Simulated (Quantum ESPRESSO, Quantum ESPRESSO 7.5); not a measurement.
## germanene, 2 layers, AB stacking, stepped through the field along the normal

Wanted: a table for germanene, 2 layers, AB stacking against the field along the normal, and what can be fitted to it.

Method: plane-wave DFT, PBE, GBRV ultrasoft pseudopotentials (geometry by pw.x at PBE-D3(BJ), GBRV ultrasoft), in Quantum ESPRESSO 7.5.

## Step 1: The structure

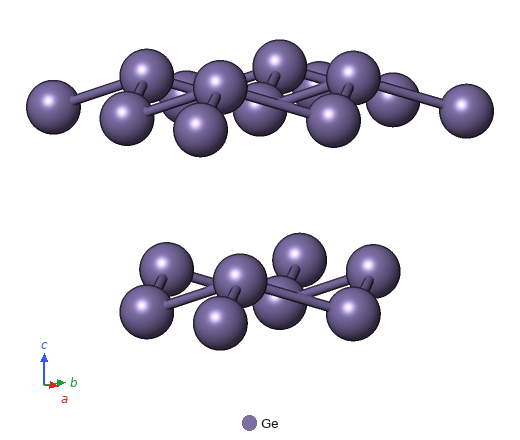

The starting structure, seen from the side, with the c axis up (germanium purple). 2×2×1 cells are drawn. Bonds to atoms that aren't drawn are left out. Some periodic images of atoms are drawn too.

The cell holds 4 atoms: 4 Ge. Its edges and angles: a = 4.060 Å, b = 4.060 Å, c = 21.580 Å, α = 90.0°, β = 90.0°, γ = 120.0°. It derives from Ge. Vacuum lies along c.

Set-up: Cell and atoms are relaxed without a field with a D3(BJ) correction and then held. Sawtooth field with dipole correction, 17 Å of vacuum in the starting cell, Fermi-Dirac smearing of 0.002 Ry; bands along a path at each field.

Members -0.05, 0.1, -0.1, 0.2, -0.2, 0.3 and -0.3 took the same steps and show in the table alone.

This sheet is a model structure: its symmetry is held, and its stability is not tested here.

## Step 2: Variable-cell relaxation of the reference

What the set-up leaves free in this member is relaxed.

File ref.relax.in:

```
&control
  prefix = 'ref.relax'
  outdir = './out'
  pseudo_dir = './pseudo'
  nstep = 80
  forc_conv_thr = 0.0004
  calculation = 'vc-relax'
  etot_conv_thr = 1e-06
/
&system
  ibrav = 0
  nat = 4
  ntyp = 1
  ecutwfc = 50
  ecutrho = 250
  vdw_corr = 'grimme-d3'
  dftd3_version = 4
  occupations = 'smearing'
  smearing = 'fd'
  degauss = 0.004
/
&electrons
  conv_thr = 1e-09
  mixing_beta = 0.4
  electron_maxstep = 120
  mixing_mode = 'plain'
/
&ions
/
&cell
  cell_dofree = '2Dxy'
  press_conv_thr = 0.3
/
ATOMIC_SPECIES
  Ge  72.6300  ge_pbe_v1.4.uspp.F.UPF
CELL_PARAMETERS angstrom
  4.06000000000000 0.00000000000000 0.00000000000000
  -2.03000000000000 3.51606313936482 0.00000000000000
  0.00000000000000 0.00000000000000 21.58000000000000
ATOMIC_POSITIONS crystal
  Ge  0.666666666700 0.333333333300 0.393883225209
  Ge  0.333333333300 0.666666666700 0.425857275255
  Ge  0.000000000000 0.000000000000 0.574142724745
  Ge  0.666666666700 0.333333333300 0.606116774791
K_POINTS automatic
  12 12 1 0 0 0
```

Started as:

```sh
$ OMP_NUM_THREADS=1 mpirun -n 4 pw.x -nk 4 -in ref.relax.in > ref.relax.out
```

The program printed:

```text
Program PWSCF v.7.5 starts
[citation notice left out]

     Parallel version (MPI & OpenMP), running on       4 processor cores
     Number of MPI processes:                 4
     Threads/MPI process:                     1

     MPI processes distributed on     1 nodes
[...]
Current dimensions of program PWSCF are:
     Max number of different atomic species (ntypx) = 10
     Max number of k-points (npk) =  40000
     Max angular momentum in pseudopotentials (lmaxx) =  4
     Message from routine setup:
     using ibrav=0 with symmetry is DISCOURAGED, use correct ibrav instead

     K-points division:     npool     =       4
     Subspace diagonalization in iterative solution of the eigenvalue problem:
     a serial algorithm will be used

     G-vector sticks info
     --------------------
     sticks:   dense  smooth     PW     G-vecs:    dense   smooth      PW
     Sum        1027     817    241               138895    99375   15579

     Using Slab Decomposition

     bravais-lattice index     =            0
     lattice parameter (alat)  =       7.6723  a.u.
     unit-cell volume          =    2078.8863 (a.u.)^3
     number of atoms/cell      =            4
     number of atomic types    =            1
     number of electrons       =        56.00
     number of Kohn-Sham states=           34
     kinetic-energy cutoff     =      50.0000  Ry
     charge density cutoff     =     250.0000  Ry
     scf convergence threshold =      1.0E-09
     mixing beta               =       0.4000
     number of iterations used =            8  plain     mixing
     energy convergence thresh.=      1.0E-06
     force convergence thresh. =      4.0E-04
     press convergence thresh. =      3.0E-01
     Exchange-correlation=  SLA  PW   PBX  PBC
                           (   1   4   3   4   0   0   0)
     nstep                     =           80

     celldm(1)=   7.672288  celldm(2)=   0.000000  celldm(3)=   0.000000
     celldm(4)=   0.000000  celldm(5)=   0.000000  celldm(6)=   0.000000

     crystal axes: (cart. coord. in units of alat)
               a(1) = (   1.000000   0.000000   0.000000 )
               a(2) = (  -0.500000   0.866025   0.000000 )
               a(3) = (   0.000000   0.000000   5.315271 )

     reciprocal axes: (cart. coord. in units 2 pi/alat)
               b(1) = (  1.000000  0.577350 -0.000000 )
               b(2) = (  0.000000  1.154701  0.000000 )
               b(3) = (  0.000000 -0.000000  0.188137 )

     PseudoPot. # 1 for Ge read from file:
     ./pseudo/ge_pbe_v1.4.uspp.F.UPF
     Pseudo is Ultrasoft + core correction, Zval = 14.0
     Generated by new atomic code, or converted to UPF format
     Using radial grid of  873 points,  6 beta functions with:
                l(1) =   0
                l(2) =   0
                l(3) =   1
                l(4) =   1
                l(5) =   2
                l(6) =   2
     Q(r) pseudized with  8 coefficients,  rinner =    1.400   1.400   1.400
                                                       1.400   1.400

     atomic species   valence    mass     pseudopotential
     Ge               14.00    72.63000     Ge( 1.00)

     12 Sym. Ops., with inversion, found ( 6 have fractional translation)

   Cartesian axes

     site n.     atom                  positions (alat units)
         1        Ge     tau(   1) = (   0.5000000   0.2886751   2.0935961  )
         2        Ge     tau(   2) = (  -0.0000000   0.5773503   2.2635468  )
         3        Ge     tau(   3) = (   0.0000000   0.0000000   3.0517241  )
         4        Ge     tau(   4) = (   0.5000000   0.2886751   3.2216749  )

     --------------------------------------------
     DFT-D3 Dispersion Correction (3-body terms):
     --------------------------------------------
       Reference C6 values for interpolation:

         atom   Coordination number   C6
         Ge         0.000           727.09
         Ge         0.943           633.70
         Ge         1.945           573.31
         Ge         2.919           459.90
         Ge         3.897           360.58

       Values used:

         atom   Coordination number  R0_AB[au]  C6      C8
         Ge         2.949            3.649    458.86  42262.38
         Ge         2.988            3.649    457.42  42129.27
         Ge         2.988            3.649    457.42  42129.27
         Ge         2.949            3.649    458.86  42262.38

         Molecular C6 ( Ry / a.u.^6 ) =      7330.22

     number of k points=    19  Fermi-Dirac smearing, width (Ry)=  0.0040
                       cart. coord. in units 2pi/alat
        k(    1) = (   0.0000000   0.0000000   0.0000000), wk =   0.0138889
        k(    2) = (   0.0000000   0.0962250   0.0000000), wk =   0.0833333
        k(    3) = (   0.0000000   0.1924501   0.0000000), wk =   0.0833333
        k(    4) = (   0.0000000   0.2886751   0.0000000), wk =   0.0833333
        k(    5) = (   0.0000000   0.3849002   0.0000000), wk =   0.0833333
        k(    6) = (   0.0000000   0.4811252   0.0000000), wk =   0.0833333
        k(    7) = (   0.0000000  -0.5773503   0.0000000), wk =   0.0416667
        k(    8) = (   0.0833333   0.1443376   0.0000000), wk =   0.0833333
        k(    9) = (   0.0833333   0.2405626   0.0000000), wk =   0.1666667
        k(   10) = (   0.0833333   0.3367877   0.0000000), wk =   0.1666667
[...]
k(   19) = (   0.3333333   0.5773503   0.0000000), wk =   0.0277778

     Dense  grid:   138895 G-vectors     FFT dimensions: (  45,  45, 216)

     Smooth grid:    99375 G-vectors     FFT dimensions: (  36,  36, 192)

     Estimated max dynamical RAM per process >     249.59 MB

     Estimated total dynamical RAM >     896.62 MB

     Initial potential from superposition of free atoms

     starting charge      55.9965, renormalised to      56.0000

     negative rho (up, down):  2.644E-04 0.000E+00
     Starting wfcs are   36 randomized atomic wfcs

     total cpu time spent up to now is        2.2 secs

     per-process dynamical memory:   135.9 Mb

     Self-consistent Calculation

     iteration #  1     ecut=    50.00 Ry     beta= 0.40
     Davidson diagonalization with overlap
     ethr =  1.00E-02,  avg # of iterations =  4.1

     Threshold (ethr) on eigenvalues was too large:
     Diagonalizing with lowered threshold

     Davidson diagonalization with overlap
     ethr =  1.12E-04,  avg # of iterations =  4.2

     negative rho (up, down):  3.478E-04 0.000E+00

     total cpu time spent up to now is       10.4 secs

     total energy              =    -854.52900692 Ry
[...]
Davidson diagonalization with overlap
     ethr =  4.21E-09,  avg # of iterations =  3.0

     negative rho (up, down):  4.871E-04 0.000E+00

     total cpu time spent up to now is       91.3 secs

     total energy              =    -854.52983330 Ry
     estimated scf accuracy    <       0.00000253 Ry

[...]
iteration #  6     ecut=    50.00 Ry     beta= 0.40
[...]
negative rho (up, down):  4.889E-04 0.000E+00

[...]
End of self-consistent calculation

[...]
the Fermi energy is    -0.8272 ev

!    total energy              =    -854.52983375 Ry
     estimated scf accuracy    <          4.2E-11 Ry
     smearing contrib. (-TS)   =      -0.00026520 Ry
     internal energy E=F+TS    =    -854.52956855 Ry

     The total energy is F=E-TS. E is the sum of the following terms:
     one-electron contribution =   -3022.55272734 Ry
     hartree contribution      =    1544.90983511 Ry
     xc contribution           =    -232.91307627 Ry
     ewald contribution        =     856.09067232 Ry
     DFT-D3 Dispersion         =      -0.06427236 Ry

     convergence has been achieved in   6 iterations

     negative rho (up, down):  4.889E-04 0.000E+00

     Forces acting on atoms (cartesian axes, Ry/au):

     atom    1 type  1   force =    -0.00000000   -0.00000000    0.00096350
     atom    2 type  1   force =    -0.00000000   -0.00000000    0.00354971
     atom    3 type  1   force =     0.00000000    0.00000000   -0.00354971
     atom    4 type  1   force =    -0.00000000   -0.00000000   -0.00096350

     Total force =     0.005202     Total SCF correction =     0.000016

     Computing stress (Cartesian axis) and pressure

     negative rho (up, down):  4.889E-04 0.000E+00
          total   stress  (Ry/bohr**3)                   (kbar)     P=       -4.76
  -0.00004035   0.00000000   0.00000000           -5.94        0.00        0.00
  -0.00000000  -0.00004035   0.00000000           -0.00       -5.94        0.00
  -0.00000000  -0.00000000  -0.00001643           -0.00       -0.00       -2.42

     Energy error            =      2.8E-04 Ry
     Gradient error          =      3.5E-03 Ry/Bohr
     Cell gradient error     =      5.9E+00 kbar

     number of scf cycles    =   3
     number of bfgs steps    =   2

     enthalpy           old  =    -854.5295534593 Ry
     enthalpy           new  =    -854.5298337526 Ry

     CASE: enthalpy          _new < enthalpy          _old

     new trust radius        =       0.0189892468 bohr
     new conv_thr            =            8.9E-11 Ry

     new unit-cell volume =   2059.25536 a.u.^3 (   305.15016 Ang^3 )
     density =      1.58093 g/cm^3

CELL_PARAMETERS (angstrom)
   4.040785206  -0.000000000   0.000000000
  -2.020392603   3.499422640   0.000000000
   0.000000000   0.000000000  21.580000000

ATOMIC_POSITIONS (crystal)
Ge               0.6666666667        0.3333333333        0.3939918376
Ge               0.3333333333        0.6666666667        0.4262111683
Ge               0.0000000000        0.0000000000        0.5737888317
Ge               0.6666666667        0.3333333333        0.6060081624

[...]
NEW-OLD atomic charge density approx. for the potential
     New effective cutoffs (rho, wfc):  252.25   50.47

     negative rho (up, down):  4.818E-04 0.000E+00

     total cpu time spent up to now is      114.3 secs

     per-process dynamical memory:   144.3 Mb

[...]
!    total energy              =    -854.53020142 Ry
[...]
Total force =     0.005247     Total SCF correction =     0.000016
[...]
number of bfgs steps    =   3
[...]
new trust radius        =       0.0284838702 bohr
[...]
!    total energy              =    -854.53063112 Ry
[...]
Total force =     0.005290     Total SCF correction =     0.000034
[...]
number of bfgs steps    =   4
[...]
new trust radius        =       0.0427258052 bohr
[...]
!    total energy              =    -854.53099316 Ry
[...]
Total force =     0.005237     Total SCF correction =     0.000041
[...]
number of bfgs steps    =   5
[...]
new trust radius        =       0.0206707284 bohr
[...]
!    total energy              =    -854.53106733 Ry
[...]
Total force =     0.005004     Total SCF correction =     0.000020
[...]
number of bfgs steps    =   6
[...]
new trust radius        =       0.0096200766 bohr
[...]
number of bfgs steps    =  13
[...]
new trust radius        =       0.0426587230 bohr
[...]
!    total energy              =    -854.53204093 Ry
[...]
Total force =     0.011092     Total SCF correction =     0.000058
[...]
number of bfgs steps    =  14
[...]
new trust radius        =       0.0469245954 bohr
[...]
Self-consistent Calculation

     iteration #  1     ecut=    50.00 Ry     beta= 0.40
     Davidson diagonalization with overlap
     ethr =  1.00E-06,  avg # of iterations =  6.1

     negative rho (up, down):  4.954E-04 0.000E+00

     total cpu time spent up to now is      605.3 secs

     total energy              =    -854.53217719 Ry
     estimated scf accuracy    <       0.00021494 Ry

[...]
iteration #  8     ecut=    50.00 Ry     beta= 0.40
[...]
negative rho (up, down):  5.060E-04 0.000E+00

[...]
End of self-consistent calculation

          k = 0.0000 0.0000 0.0000 ( 12481 PWs)   bands (ev):

   -25.1342 -25.1342 -25.1325 -25.1325 -25.0700 -25.0700 -25.0694 -25.0694
   -25.0617 -25.0609 -24.9790 -24.9775 -24.8785 -24.8785 -24.8784 -24.8784
   -24.8479 -24.8479 -24.8443 -24.8443 -12.1796 -11.6935  -5.2653  -3.4384
    -0.9550  -0.9550  -0.9249  -0.9249   0.0408   0.4522   1.2876   2.9252
     2.9252   3.0703

          k = 0.0000 0.0976 0.0000 ( 12427 PWs)   bands (ev):

   -25.1361 -25.1359 -25.1343 -25.1342 -25.0746 -25.0737 -25.0665 -25.0660
   -25.0546 -25.0541 -24.9766 -24.9755 -24.8861 -24.8856 -24.8849 -24.8844
   -24.8440 -24.8415 -24.8406 -24.8382 -12.1007 -11.6170  -5.2464  -3.6134
    -1.9547  -1.5182  -1.2065  -1.0016   0.9179   1.1688   1.3139   2.5804
     3.2026   3.2530

          k = 0.0000 0.1952 0.0000 ( 12447 PWs)   bands (ev):

   -25.1396 -25.1395 -25.1380 -25.1377 -25.0810 -25.0799 -25.0582 -25.0576
   -25.0444 -25.0439 -24.9691 -24.9688 -24.8996 -24.8985 -24.8982 -24.8970
   -24.8388 -24.8357 -24.8300 -24.8272 -11.8653 -11.3894  -5.2950  -4.3085
    -3.0912  -1.9608  -1.6439  -1.3169   1.1516   1.3238   1.7581   2.7902
     3.4920   3.6382

          k = 0.0000 0.2928 0.0000 ( 12445 PWs)   bands (ev):

   -25.1429 -25.1415 -25.1410 -25.1390 -25.0881 -25.0869 -25.0487 -25.0475
   -25.0386 -25.0380 -24.9569 -24.9554 -24.9133 -24.9115 -24.9099 -24.9087
   -24.8374 -24.8346 -24.8193 -24.8169 -11.4788 -11.0190  -5.8281  -5.3404
    -3.6035  -2.0837  -1.9051  -1.6954   0.5934   1.2054   1.6148   2.8398
     3.7499   4.1415

          k = 0.0000 0.3904 0.0000 ( 12405 PWs)   bands (ev):

   -25.1451 -25.1438 -25.1386 -25.1366 -25.0963 -25.0951 -25.0406 -25.0392
   -25.0388 -25.0382 -24.9406 -24.9385 -24.9245 -24.9223 -24.9168 -24.9158
   -24.8407 -24.8384 -24.8110 -24.8089 -10.9560 -10.5300  -6.8291  -6.3964
    -3.4103  -2.4355  -2.0172  -1.6628  -0.0285   0.8203   1.3708   2.5257
     3.9867   4.5773

          k = 0.0000 0.4881 0.0000 ( 12413 PWs)   bands (ev):

   -25.1462 -25.1448 -25.1325 -25.1311 -25.1054 -25.1037 -25.0426 -25.0413
   -25.0354 -25.0332 -24.9317 -24.9291 -24.9281 -24.9267 -24.9176 -24.9142
   -24.8467 -24.845
[key lines of the parts left out:]
total energy              =    -854.53225690 Ry
the Fermi energy is    -0.7867 ev
convergence has been achieved in   8 iterations
```

Elapsed: 14 min, on 4 MPI ranks of Arm Neoverse V1, shared host; peak memory 1.1 GiB.

Step by step:

```tsv
step	energy less that of the first step (eV)	largest force (eV/Å)	volume (Å³)
1	0.0000	0.0871	308.06
2	-0.0038	0.0893	307.28
3	-0.0076	0.0913	306.43
4	-0.0126	0.0926	305.15
5	-0.0184	0.0936	303.24
6	-0.0234	0.0927	300.38
7	-0.0244	0.0872	299.00
8	-0.0250	0.0783	298.60
9	-0.0257	0.0676	298.39
10	-0.0269	0.0592	298.24
11	-0.0285	0.0801	298.13
12	-0.0307	0.1074	298.11
13	-0.0332	0.1417	298.22
14	-0.0358	0.1731	298.51
15	-0.0376	0.1693	298.83
16	-0.0406	0.1386	299.37
17	-0.0443	0.0511	300.34
18	-0.0450	0.0135	300.36
19	-0.0451	0.0005	300.09
20	-0.0452	0.0009	299.94
21	-0.0440	0.0011	299.94
```

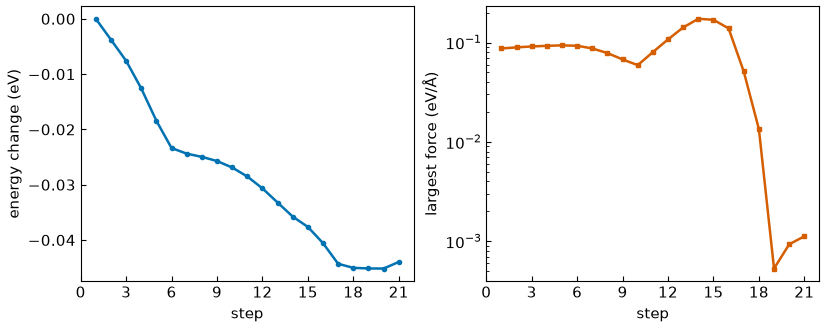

Energy and largest force along the relaxation.

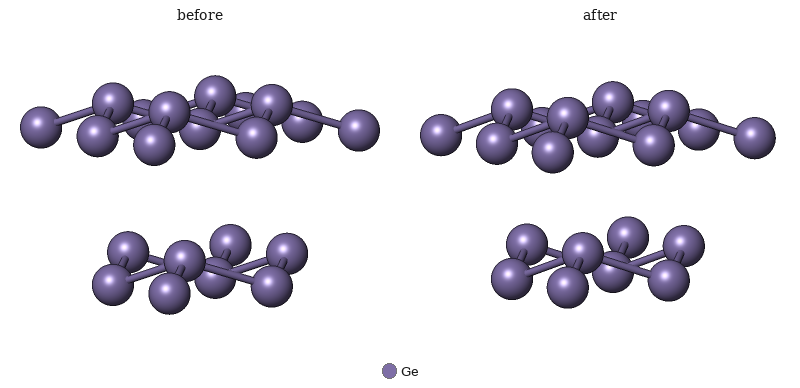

Before and after, at one scale. Bonds to atoms that aren't drawn are left out.

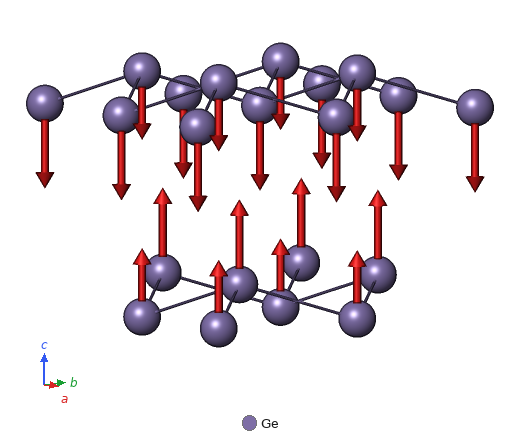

Displacements in the relaxation, exaggerated, measured against the changing cell; the longest in the cell stands for 0.19 Å. Bonds to atoms that aren't drawn are left out. 2×2×1 cells are drawn. Some periodic images of atoms are drawn too.

```tsv
cell as run	before	after	change
a (Å)	4.060	4.006	-1.3 %
b (Å)	4.060	4.006	-1.3 %
```

The atoms that moved most (Å, along periodic axes as changes of fractional coordinates times the final cell, across vacuum about the mean position):

```tsv
atom	dx	dy	dz	length
Ge2	0.000	0.000	0.194	0.194
Ge3	0.000	0.000	-0.194	0.194
Ge4	0.000	0.000	-0.148	0.148
Ge1	0.000	0.000	0.148	0.148
```

Final coordinates:

```cif
data_structure
_symmetry_space_group_name_H-M 'P 1'
_symmetry_Int_Tables_number 1
_cell_length_a 4.0062
_cell_length_b 4.0062
_cell_length_c 21.5800
_cell_angle_alpha 90.000
_cell_angle_beta 90.000
_cell_angle_gamma 120.000
_cell_volume 299.94
loop_
_atom_site_label
_atom_site_type_symbol
_atom_site_fract_x
_atom_site_fract_y
_atom_site_fract_z
_atom_site_occupancy
Ge1 Ge 0.66667 0.33333 0.40076 1
Ge2 Ge 0.33333 0.66667 0.43486 1
Ge3 Ge 0.00000 0.00000 0.56514 1
Ge4 Ge 0.66667 0.33333 0.59924 1
```

 The last row is no step: it is a fresh SCF in the final cell with a new plane-wave basis, +1 meV from the row before.

This step gave:

```
free energy             : -11626.5071 eV
energy at zero smearing : -11626.5045 eV
Fermi energy            : -0.7902 eV
```

(Part 1 of 4 ends here.)

[Logs are printed without paths, hosts, clocks, repeated set-up lines and the standing remarks that a program may print on its own settings, such as how far it seeks lower states.]

[Hosts, paths, dates, database ids (printed as entryN), source tags and the programs' standing remarks are cut or masked in the printed files.]

[Maps of the electrostatic potential energy from the unnamed code leave out the sawtooth potential of an applied field or a dipole correction, so their vacuum need not be flat; planar profiles and work functions include it.]
